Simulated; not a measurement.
C$_{10}$H$_{16}$N$_{2}$NiO$_{2}$ (cis-Ni(acnac)2) (charge −1, doublet)

```yaml
atoms:
  - { symbol: Ni, position_ang: [0.0179, -0.0186, -0.2968] }
  - { symbol: O, position_ang: [2.0141, -0.1320, -0.3102] }
  - { symbol: C, position_ang: [2.8126, 0.8480, -0.1158] }
  - { symbol: C, position_ang: [4.2794, 0.4642, 0.0600] }
  - { symbol: C, position_ang: [2.4560, 2.2133, -0.0346] }
  - { symbol: C, position_ang: [1.1164, 2.6946, -0.0882] }
  - { symbol: C, position_ang: [0.8695, 4.1779, 0.1288] }
  - { symbol: N, position_ang: [0.0747, 1.8902, -0.3048] }
  - { symbol: H, position_ang: [4.9493, 1.3366, 0.2056] }
  - { symbol: H, position_ang: [4.3836, -0.2194, 0.9310] }
  - { symbol: H, position_ang: [4.6266, -0.1112, -0.8260] }
  - { symbol: H, position_ang: [3.2558, 2.9486, 0.1469] }
  - { symbol: H, position_ang: [1.8108, 4.7415, 0.2906] }
  - { symbol: H, position_ang: [0.2139, 4.3504, 1.0129] }
  - { symbol: H, position_ang: [0.3498, 4.6337, -0.7445] }
  - { symbol: H, position_ang: [-0.8096, 2.4234, -0.2716] }
  - { symbol: O, position_ang: [0.1218, -2.0156, -0.3028] }
  - { symbol: C, position_ang: [-0.8621, -2.8087, -0.1059] }
  - { symbol: C, position_ang: [-0.4851, -4.2759, 0.0799] }
  - { symbol: C, position_ang: [-2.2259, -2.4455, -0.0288] }
  - { symbol: C, position_ang: [-2.7007, -1.1038, -0.0876] }
  - { symbol: C, position_ang: [-4.1820, -0.8486, 0.1338] }
  - { symbol: N, position_ang: [-1.8912, -0.0668, -0.3078] }
  - { symbol: H, position_ang: [-1.3616, -4.9428, 0.2156] }
  - { symbol: H, position_ang: [0.1016, -4.6273, -0.7968] }
  - { symbol: H, position_ang: [0.1856, -4.3799, 0.9609] }
  - { symbol: H, position_ang: [-2.9651, -3.2410, 0.1552] }
  - { symbol: H, position_ang: [-4.7553, -1.7887, 0.2645] }
  - { symbol: H, position_ang: [-4.6297, -0.2967, -0.7237] }
  - { symbol: H, position_ang: [-4.3509, -0.2200, 1.0381] }
  - { symbol: H, position_ang: [-2.4201, 0.8201, -0.2778] }
```

Geometry: PBE-D4/def2-SVP; ⟨S²⟩ = 0.80, above the pure value of 0.75.

Method: UKS PBE0-D4/def2-TZVP.

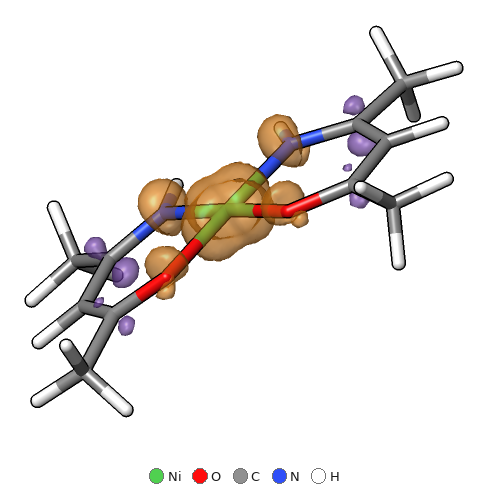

Figure 1. Isosurfaces of the spin density at +0.03 (orange) and −0.03 e/Å³ (purple), seen at an oblique angle.

> Describe the spin distribution.

The unpaired spin (1 electron) lies mostly on Ni1 (about 1.0), in electrons by Hirshfeld's partition.

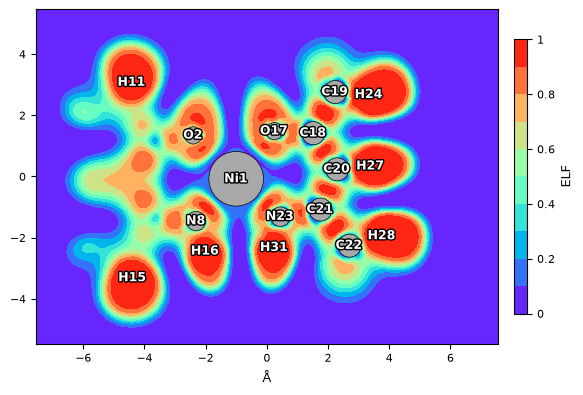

Figure 2. ELF on the plane of atoms C18, C20 and C21. Grey discs cover the atomic cores.

> What do the fields say about this system?

The section cuts through Ni, O, N, H and C sites. C–O (1.28 Å): the ELF peaks at about 0.85 between the atoms: a short, strongly polar bond. C–N (1.33 Å): the ELF peaks at about 0.90 between the atoms: localised, covalent bonding. C–C (1.41 Å): the ELF peaks at about 0.95 between the atoms, as expected for localised, covalent bonding. Ni–N (1.91 Å): the ELF peaks at about 0.90 in the valence shell of N, 0.6 Å from its nucleus, and is about 0.20 at the midpoint. Ni–O (2.00 Å): the ELF peaks at about 0.90 in the valence shell of O, 0.5 Å from its nucleus, and is about 0.15 at the midpoint.

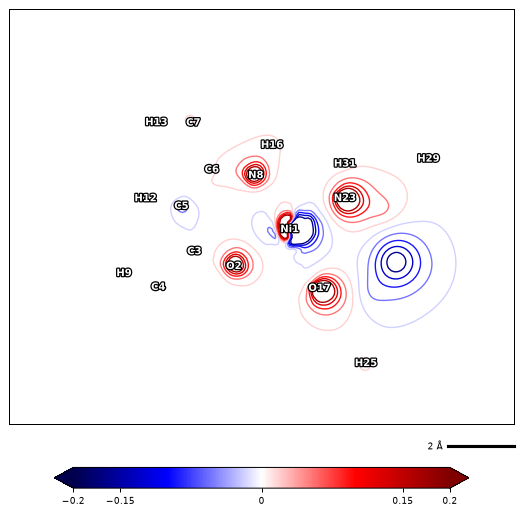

Figure 3. The HOMO−1 (α) on the plane of atoms C3, C5 and C6 (values in Å⁻³ᐟ²; the overall sign is arbitrary).

> What is the character of this orbital?

Its weight (Hirshfeld) is mainly on Ni1 (about 65 %). Its energy is −0.80 eV.

Cost: the PBE0-D4/def2-TZVP single point behind this (31 atoms in its input) took 24 s of wall time on one NVIDIA H100 GPU, with 2 threads of AMD EPYC 7R13. Command: `dft run in.yaml --threads 2 --pin off --events-out ev --progress --plain --max-ram 32768MiB --backend cuda --devices 0, --max-vram 18GiB`. The host and GPU were shared, so the time is rough. The program was a development build.
